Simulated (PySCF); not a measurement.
Input file:

```
{"job": {"kind": "nmr", "xc": "PBE0", "basis": "pcSseg-1"}, "charge": 0, "multiplicity": 1}
Si     2.967901     0.104402    -0.113074
O      2.037587     1.437975     0.252676
Si     0.506463     1.827717     0.694858
O     -0.402844     0.468767     0.336594
C     -1.722791     0.224052     0.494252
C     -2.207453    -1.026185     0.097205
C     -3.558411    -1.324093     0.240239
C     -4.440509    -0.385237     0.777462
C     -3.954628     0.859154     1.171952
C     -2.602518     1.168919     1.033568
H      4.353161     0.584874    -0.372675
H      2.440284    -0.583284    -1.326883
H      2.975257    -0.851794     1.033508
H      0.436072     2.108340     2.155401
H      0.034335     2.993223    -0.098663
H     -1.503495    -1.747696    -0.321516
H     -3.927112    -2.303934    -0.073040
H     -5.500332    -0.623530     0.887828
H     -4.632734     1.604494     1.594642
H     -2.233118     2.149443     1.347289
```

Launched as:

```sh
OMP_NUM_THREADS=1 python probes_run.py task.json out
```

Geometry: PBE0-D3(BJ)/def2-SVP.

The calculation used PySCF, PBE0/pcSseg-1, SCF density, gas phase, non-relativistic.

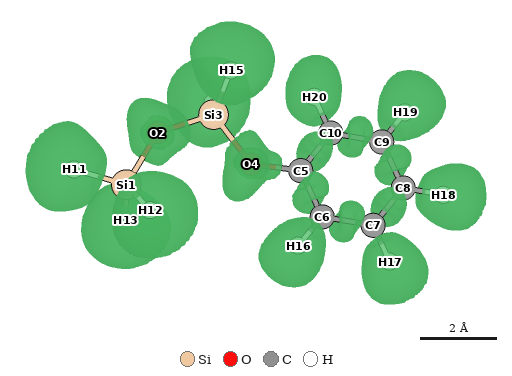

C6H10O2Si2 (SMILES [SiH3]O[SiH2]Oc1ccccc1). Isosurface of the ELF at 0.75 (green), seen at a tilt. Core shells and regions of very low density are left out.

> What do the ELF domains correspond to?

At this value the surface marks out six regions between bonded C–C atoms (shared pairs), ten regions around hydrogen nuclei and two regions on O in which the atom's valence shell and bonds are merged.

Values along some short contacts:
C–O (1.35 Å): the ELF peaks at about 0.90 between the atoms, as expected for a polar covalent bond. C–C (1.39 Å): the ELF peaks at about 0.95 between the atoms, as expected for localised, covalent bonding.

Time and hardware: the PBE0/pcSseg-1 NMR shielding run behind this (20 atoms in its input) took 63 s (wall time) on one thread of Arm Neoverse V2, with a peak memory of 1.2 GiB. The host was shared with other jobs, which can slow a run.
